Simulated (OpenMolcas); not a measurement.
**O3LYP/cc-pVTZ run of N2 (nitrogen)**

Aim: the vertical singlet–triplet gap of N2 (nitrogen) at O3LYP/cc-pVTZ, from 2 runs. 

The calculation is run with OpenMolcas 26.06.

### Step 1. Starting point

N2 has 2 atoms, charge 0, and is taken as a singlet. As SMILES, `N#N`. Geometry: relaxed at PBE0-D4/def2-TZVP.

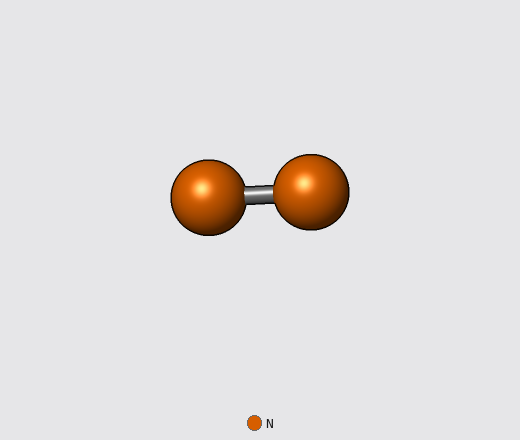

Viewed from a chosen angle; nitrogen orange.

### Step 2. Energy and gradient at O3LYP/cc-pVTZ

job.inp reads:

```
* N2 Kohn-Sham DFT

&GATEWAY
  BasLib=$CurrDir
  Coord
  2
  bohr
  N      0.87966751    -0.28402584     0.45315632
  N     -0.87966751     0.28402584    -0.45315632
  Basis=cc-pVTZ
  Group=NoSym

&SEWARD

&SCF
  KSDFT=O3LYP
  PrOrbitals=0

&ALASKA
```

The basis set cc-pVTZ is read from a file made from the Basis Set Exchange's data (not shown).

Command:

```
$ export MOLCAS_MEM=1860
$ pymolcas job.inp > job.log
```

Output:

```text
--- Start Module: gateway ---
[...]
--- Stop Module: gateway /rc=_RC_ALL_IS_WELL_ ---
[...]
      Basis functions           60
[...]
--- Start Module: scf ---
[...]
       Convergence after   9 Iterations
[...]
::    Total KS-DFT energy                            -109.5326589474
[...]
      Total spin, S                                     0.0000000000
[...]
      Total electronic charge=   14.000000
      Total            charge=   -0.000000
[...]
      Dipole Moment (debye):
      Origin of the operator (angstrom)=    0.0000    0.0000    0.0000
                   X= -1.3236E-11               Y=  4.2784E-12               Z= -6.8249E-12           Total=  1.5494E-11
      Quadrupole Moment (debye*angstrom):
[...]
--- Stop Module: scf /rc=_RC_ALL_IS_WELL_ ---
[...]
--- Start Module: alaska ---
[...]
 *              Molecular gradients               *
 **************************************************
  Irreducible representation: a
 ------------------------------------------------------------------------------------------
                              X                       Y                       Z
 ------------------------------------------------------------------------------------------
  N1               -1.61554494153222E-02    5.21624936520215E-03   -8.32239899902731E-03
  N2                1.61554494153293E-02   -5.21624936520038E-03    8.32239899902021E-03
 ------------------------------------------------------------------------------------------
--- Stop Module: alaska /rc=_RC_ALL_IS_WELL_ ---
[...]
```

It took 3.3 s on 1 thread of AMD EPYC 9R45 (Zen 5), shared host; peak memory 0.4 GiB.

### Step 3. The triplet

job.input reads:

```
>>> EXPORT MOLCAS_PRINT=2

&gateway
  baslib = $CurrDir
  coord
  2
  bohr
  N      0.87966751    -0.28402584     0.45315632
  N     -0.87966751     0.28402584    -0.45315632
  basis = cc-pVTZ
  group = NoSym

&seward

&scf
  uhf
  spin = 3
  ksdft = O3LYP
  prorbitals = 0

&alaska
```

The basis set cc-pVTZ is read from a file made from the Basis Set Exchange's data (not shown).

Command:

```
$ export MOLCAS_MEM=1860
$ pymolcas job.input > job.log
```

Output:

```text
--- Start Module: gateway ---
[...]
--- Stop Module: gateway /rc=_RC_ALL_IS_WELL_ ---
[...]
      Basis functions           60
[...]
--- Start Module: scf ---
[...]
       Convergence after  20 Iterations
[...]
::    Total KS-DFT energy                            -109.2497799961
[...]
      Total spin, S                                     1.0018778748
[...]
      Total electronic charge=   14.000000
      Total            charge=   -0.000000
[...]
      Dipole Moment (debye):
      Origin of the operator (angstrom)=    0.0000    0.0000    0.0000
                   X= -2.9764E-07               Y=  9.6102E-08               Z= -1.5333E-07           Total=  3.4833E-07
      Quadrupole Moment (debye*angstrom):
[...]
--- Stop Module: scf /rc=_RC_ALL_IS_WELL_ ---
[...]
--- Start Module: alaska ---
[...]
 *              Molecular gradients               *
 **************************************************
  Irreducible representation: a
 ------------------------------------------------------------------------------------------
                              X                       Y                       Z
 ------------------------------------------------------------------------------------------
  N1               -2.41853396271784E-01    7.80892931159878E-02   -1.24589567976335E-01
  N2                2.41853396271786E-01   -7.80892931159913E-02    1.24589567976333E-01
 ------------------------------------------------------------------------------------------
--- Stop Module: alaska /rc=_RC_ALL_IS_WELL_ ---
[...]
```

It took 5.7 s on 1 thread of AMD EPYC 9R45 (Zen 5), shared host; peak memory 0.4 GiB.

### Step 4. What came out

At O3LYP/cc-pVTZ:

| quantity | value |
| --- | --- |
| singlet: total energy | -109.53266 Eh |
| singlet: dipole moment | 0.00 D |
| singlet: HOMO energy | -10.99 eV |
| singlet: LUMO energy | -0.92 eV |
| singlet: HOMO–LUMO gap | 10.07 eV |
| singlet: largest force on an atom | 0.972 eV/Å |
| triplet: total energy | -109.24978 Eh |
| triplet: dipole moment | 0.00 D |
| triplet: HOMO energy (highest over α and β) | -3.28 eV |
| triplet: ⟨S²⟩ | 2.006 |
| triplet: largest force on an atom | 14.555 eV/Å |
| vertical energy of the triplet above the singlet | 7.698 eV |

**Reading.** At this shape the triplet lies 7.70 eV (743 kJ/mol) above the singlet. The largest force (singlet) is 0.97 eV/Å: the shape isn't a stationary point for this species at this level.
